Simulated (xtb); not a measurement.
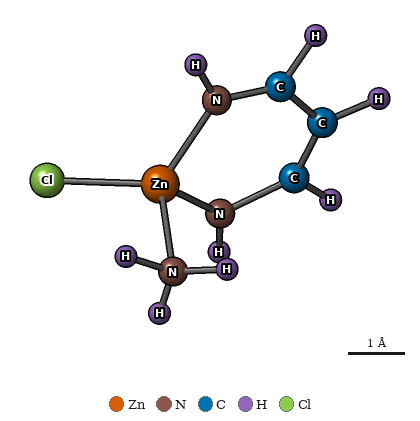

Fig. 1: The structure as given in the input (ball-and-stick view, seen at a tilt). Sticks mark near contacts. Bond lengths as drawn: Cl–Zn 2.07 Å, C–C 1.36 to 1.42 Å, C–H 1.08 to 1.17 Å, C–N 1.24 to 1.49 Å, H–N 0.89 to 1.13 Å and N–Zn 1.91 to 2.15 Å.

**C3H8ClN3Zn: geometry relaxation (part 1 of 4)**

System: C3H8ClN3Zn (Zn(nacnacH)Cl(NH3)).
Method: GFN2-xTB (xtb 6.7.1).

### Input file (input.xyz)
```
16

Zn    -0.93016000     0.58428000    -0.62177000
N     -0.65741000     0.53553000     1.26989000
C      0.42484000     0.26346000     1.81832000
C      1.70468000     0.07845000     1.23511000
C      1.93130000     0.26658000    -0.09018000
N      0.92740000     0.58572000    -1.15081000
H     -1.44939000     0.68943000     1.89321000
H      0.60747000     0.23020000     2.97478000
H      2.62210000    -0.07361000     1.92316000
H      2.95369000     0.12863000    -0.41643000
H      1.43547000     0.62558000    -1.98657000
Cl    -2.20148000     1.93599000    -1.53212000
N     -1.69946000    -1.30721000    -1.30271000
H     -1.36871000    -2.14789000    -0.66360000
H     -1.56021000    -1.35756000    -2.17781000
H     -2.80434000    -1.09274000    -1.18733000
```

### File .CHRG
```
0
```

### File .UHF
```
0
```

### File detailed.inp
```
$opt
   hessian=lindh
$end
```

Launch command:
```bash
xtb input.xyz --opt normal --input detailed.inp --gfn 2 > xtb.out 2> xtb.err
```

### Output
```
* xtb version 6.7.1
   ID    Z sym.   atoms
    1   30 Zn     1
    2    7 N      2, 6, 13
    3    6 C      3-5
    4    1 H      7-11, 14-16
    5   17 Cl     12

           -------------------------------------------------
          |                Calculation Setup                |
           -------------------------------------------------

          program call               : xtb input.xyz --opt normal --input detailed.inp --gfn 2
          coordinate file            : input.xyz
          omp threads                :                     1

           -------------------------------------------------
          |                 G F N 2 - x T B                 |
           -------------------------------------------------

      * Hamiltonian:
        H0-scaling (s, p, d)           1.850000    2.230000    2.230000
        zeta-weighting                 0.500000
      * Dispersion:
        s8                             2.700000
        a1                             0.520000
        a2                             5.000000
        s9                             5.000000
      * Repulsion:
        kExp                           1.500000    1.000000
        rExp                           1.000000
      * Coulomb:
        alpha                          2.000000
        third order                    shell-resolved
        anisotropic                    true
        a3                             3.000000
        a5                             4.000000
        cn-shift                       1.200000
        cn-exp                         4.000000
        max-rad                        5.000000

          ...................................................
          :                      SETUP                      :
          :.................................................:
          :  # basis functions                  46          :
          :  # atomic orbitals                  45          :
          :  # shells                           25          :
          :  # electrons                        44          :
          :  max. iterations                   250          :
          :  Hamiltonian                  GFN2-xTB          :
          :  restarted?                      false          :
          :  GBSA solvation                  false          :
          :  PC potential                    false          :
          :  electronic temp.          300.0000000     K    :
          :  accuracy                    1.0000000          :
          :  -> integral cutoff          0.2500000E+02      :
          :  -> integral neglect         0.1000000E-07      :
          :  -> SCF convergence          0.1000000E-05 Eh   :
          :  -> wf. convergence          0.1000000E-03 e    :
          :  Broyden damping             0.4000000          :
          :  net charge                          0          :
          :  unpaired electrons                  0          :
          ...................................................

 iter      E             dE          RMSdq      gap      omega  full diag
   1    -24.3251103 -0.243251E+02  0.598E+00    3.05       0.0  T
   2    -24.5308575 -0.205747E+00  0.347E+00    2.39       1.0  T
   3    -24.6086740 -0.778165E-01  0.207E+00    2.78       1.0  T
   4    -24.6056459  0.302812E-02  0.105E+00    2.47       1.0  T
   5    -24.6110656 -0.541976E-02  0.508E-01    2.72       1.0  T
   6    -24.6134582 -0.239256E-02  0.189E-01    2.64       1.0  T
   7    -24.6135101 -0.519273E-04  0.112E-01    2.63       1.0  T
   8    -24.6135507 -0.406022E-04  0.792E-02    2.64       1.0  T
   9    -24.6135807 -0.300180E-04  0.511E-02    2.64       1.0  T
  10    -24.6135940 -0.132294E-04  0.256E-02    2.64       1.0  T
  11    -24.6135981 -0.414693E-05  0.724E-03    2.64       3.5  T
  12    -24.6135984 -0.231862E-06  0.392E-03    2.64       6.4  T
  13    -24.6135985 -0.136767E-06  0.198E-03    2.64      12.6  T
  14    -24.6135985 -0.119833E-07  0.149E-03    2.64      16.8  T
  15    -24.6135985 -0.121646E-07  0.657E-04    2.64      38.1  T
  16    -24.6135985 -0.160469E-08  0.239E-04    2.64     104.5  T

   *** convergence criteria satisfied after 16 iterations ***

         #    Occupation            Energy/Eh            Energy/eV
      -------------------------------------------------------------
         1        2.0000           -0.9966661             -27.1207
       ...           ...                  ...                  ...
        16        2.0000           -0.4408590             -11.9964
        17        2.0000           -0.4368039             -11.8860
        18        2.0000           -0.4002369             -10.8910
        19        2.0000           -0.3884307             -10.5697
        20        2.0000           -0.3775866             -10.2747
        21        2.0000           -0.3744651             -10.1897
        22        2.0000           -0.3629791              -9.8772 (HOMO)
        23                         -0.2660497              -7.2396 (LUMO)
        24                         -0.1552877              -4.2256
        25                         -0.1430884              -3.8936
        26                         -0.0693715              -1.8877
        27                          0.0007505               0.0204
       ...                                ...                  ...
        45                          0.8190666              22.2879
      -------------------------------------------------------------
                  HL-Gap            0.0969294 Eh            2.6376 eV
             Fermi-level           -0.3145144 Eh           -8.5584 eV

 SCC (total)                   0 d,  0 h,  0 min,  0.025 sec
 SCC setup                      ...        0 min,  0.000 sec (  0.652%)
 Dispersion                     ...        0 min,  0.000 sec (  0.597%)
 classical contributions        ...        0 min,  0.000 sec (  0.210%)
 integral evaluation            ...        0 min,  0.003 sec ( 12.103%)
 iterations                     ...        0 min,  0.015 sec ( 57.092%)
 molecular gradient             ...        0 min,  0.007 sec ( 28.501%)
 printout                       ...        0 min,  0.000 sec (  0.755%)

         :::::::::::::::::::::::::::::::::::::::::::::::::::::
         ::                     SUMMARY                     ::
         :::::::::::::::::::::::::::::::::::::::::::::::::::::
         :: total energy             -24.331723577811 Eh    ::
         :: gradient norm              0.343544137392 Eh/a0 ::
         :: HOMO-LUMO gap              2.637583441211 eV    ::
         ::.................................................::
         :: SCC energy               -24.613514367808 Eh    ::
         :: -> isotropic ES            0.101441641857 Eh    ::
         :: -> anisotropic ES          0.006723880290 Eh    ::
         :: -> anisotropic XC          0.011007657637 Eh    ::
         :: -> dispersion             -0.013009876804 Eh    ::
         :: repulsion energy           0.281790789997 Eh    ::
         :: add. restraining           0.000000000000 Eh    ::
         :: total charge              -0.000000000000 e     ::
         :::::::::::::::::::::::::::::::::::::::::::::::::::::

      -----------------------------------------------------------
     |                   =====================                   |
     |                        A N C O P T                        |
     |                   =====================                   |
     |               Approximate Normal Coordinate               |
     |                Rational Function Optimizer                |
      -----------------------------------------------------------
      -----------------------------------------------------------
     |                   =====================                   |
     |                        A N C O P T                        |
     |                   =====================                   |
     |               Approximate Normal Coordinate               |
     |                Rational Function Optimizer                |
      -----------------------------------------------------------

          ...................................................
          :                      SETUP                      :
          :.................................................:
          :   optimization level            normal          :
          :   max. optcycles                   200          :
          :   ANC micro-cycles                  20          :
          :   degrees of freedom                42          :
          :.................................................:
          :   RF solver                   davidson          :
          :   write xtbopt.log                true          :
          :   linear?                        false          :
          :   energy convergence         0.5000000E-05 Eh   :
          :   grad. convergence          0.1000000E-02 Eh/α :
          :   maxmium RF displ.          1.0000000          :
          :   Hlow (freq-cutoff)         0.1000000E-01      :
          :   Hmax (freq-cutoff)         5.0000000          :
          :   S6 in model hess.         20.0000000          :
          ...................................................

generating ANC from exact Hessian ...
Using Lindh-Hessian (2007)
 Shifting diagonal of input Hessian by    5.7605373526798034E-003
 Lowest  eigenvalues of input Hessian
    0.000000    0.000000    0.000000    0.000000    0.000000    0.000000
    0.010000    0.010971    0.014199    0.019688    0.022011    0.022961
    0.032706    0.042724    0.044328    0.046524    0.065853    0.076186
 Highest eigenvalues
    1.443603    1.664601    1.682302    1.732328    1.951472    2.360288

........................................................................
.............................. CYCLE    1 ..............................
........................................................................

 iter      E             dE          RMSdq      gap      omega  full diag
   1    -24.6135985 -0.246136E+02  0.735E-05    2.64       0.0  T
   2    -24.6135985 -0.782308E-11  0.454E-05    2.64     550.6  T
   3    -24.6135985 -0.909495E-11  0.315E-05    2.64     794.8  T
     SCC iter.                  ...        0 min,  0.003 sec
     gradient                   ...        0 min,  0.007 sec
 * total energy  :   -24.3317236 Eh     change       -0.3937473E-09 Eh
   gradient norm :     0.3435467 Eh/α   predicted     0.0000000E+00 (-100.00%)
   displ. norm   :     0.3347954 α      lambda       -0.8497211E-01
   maximum displ.:     0.1293837 α      in ANC's #40, #16, #19, ...

........................................................................
.............................. CYCLE    2 ..............................
........................................................................

 iter      E             dE          RMSdq      gap      omega  full diag
   1    -24.6459427 -0.246459E+02  0.737E-01    2.75       0.0  T
   2    -24.6480655 -0.212276E-02  0.817E-01    2.85       1.0  T
   3    -24.6521514 -0.408592E-02  0.394E-01    2.81       1.0  T
   4    -24.6521883 -0.368513E-04  0.970E-02    2.77       1.0  T
   5    -24.6523005 -0.112275E-03  0.210E-02    2.79       1.2  T
   6    -24.6523013 -0.782887E-06  0.129E-02    2.79       1.9  T
   7    -24.6523016 -0.271289E-06  0.766E-03    2.80       3.3  T
   8    -24.6523019 -0.296329E-06  0.517E-03    2.79       4.8  T
   9    -24.6523020 -0.144402E-06  0.168E-03    2.79      14.9  T
  10    -24.6523020 -0.808680E-08  0.671E-04    2.79      37.3  T
  11    -24.6523020 -0.467363E-09  0.294E-04    2.79      84.9  T
     SCC iter.                  ...        0 min,  0.010 sec
     gradient                   ...        0 min,  0.007 sec
 * total energy  :   -24.3891762 Eh     change       -0.5745261E-01 Eh
   gradient norm :     0.1307115 Eh/α   predicted    -0.4724823E-01 ( -17.76%)
   displ. norm   :     0.2901056 α      lambda       -0.2828771E-01
   maximum displ.:     0.1249315 α      in ANC's #26, #16, #32, ...

........................................................................
.............................. CYCLE    3 ..............................
........................................................................

 iter      E             dE          RMSdq      gap      omega  full diag
   1    -24.6864593 -0.246865E+02  0.710E-01    3.00       0.0  T
   2    -24.6896857 -0.322638E-02  0.786E-01    2.97       1.0  T
   3    -24.6930934 -0.340767E-02  0.391E-01    2.97       1.0  T
   4    -24.6931556 -0.622125E-04  0.922E-02    2.96       1.0  T
   5    -24.6932485 -0.929160E-04  0.245E-02    2.97       1.0  T
   6    -24.6932497 -0.124683E-05  0.138E-02    2.97       1.8  T
   7    -24.6932501 -0.393470E-06  0.778E-03    2.97       3.2  T
   8    -24.6932503 -0.196294E-06  0.578E-03    2.97       4.3  T
   9    -24.6932505 -0.192296E-06  0.165E-03    2.97      15.2  T
  10    -24.6932505 -0.457034E-08  0.586E-04    2.97      42.6  T
  11    -24.6932505 -0.264589E-08  0.242E-04    2.97     103.3  T
     SCC iter.                  ...        0 min,  0.011 sec
     gradient                   ...        0 min,  0.012 sec
 * total energy  :   -24.4023048 Eh     change       -0.1312859E-01 Eh
   gradient norm :     0.0441751 Eh/α   predicted    -0.1533423E-01 (  16.80%)
   displ. norm   :     0.1355412 α      lambda       -0.2978588E-02
   maximum displ.:     0.0628451 α      in ANC's #15, #3, #16, ...

........................................................................
.............................. CYCLE    4 ..............................
........................................................................

 iter      E             dE          RMSdq      gap      omega  full diag
   1    -24.6835754 -0.246836E+02  0.149E-01    2.90       0.0  T
   2    -24.6836192 -0.438043E-04  0.978E-02    2.92       1.0  T
   3    -24.6836389 -0.197364E-04  0.518E-02    2.91       1.0  T
   4    -24.6836461 -0.718652E-05  0.200E-02    2.91       1.2  T
   5    -24.6836481 -0.201382E-05  0.855E-03    2.91       2.9  T
   6    -24.6836482 -0.107052E-06  0.361E-03    2.91       6.9  T
   7    -24.6836483 -0.438835E-07  0.133E-03    2.91      18.8  T
   8    -24.6836483 -0.410128E-08  0.104E-03    2.91      24.0  T
   9    -24.6836483 -0.675793E-08  0.263E-04    2.91      95.2  T
  10    -24.6836483 -0.175163E-09  0.115E-04    2.91     218.0  T
     SCC iter.                  ...        0 min,  0.015 sec
     gradient                   ...        0 min,  0.007 sec
 * total energy  :   -24.4041445 Eh     change       -0.1839684E-02 Eh
   gradient norm :     0.0174927 Eh/α   predicted    -0.1516657E-02 ( -17.56%)
   displ. norm   :     0.1094363 α      lambda       -0.9659604E-03
   maximum displ.:     0.0419578 α      in ANC's #3, #15, #17, ...

........................................................................
.............................. CYCLE    5 ..............................
........................................................................
```

Timing: the xtb run behind this (16 atoms in its input) needed 0.34 s of wall time on one thread of Intel Xeon at 2.7 GHz. The host was shared, so the time is rough.
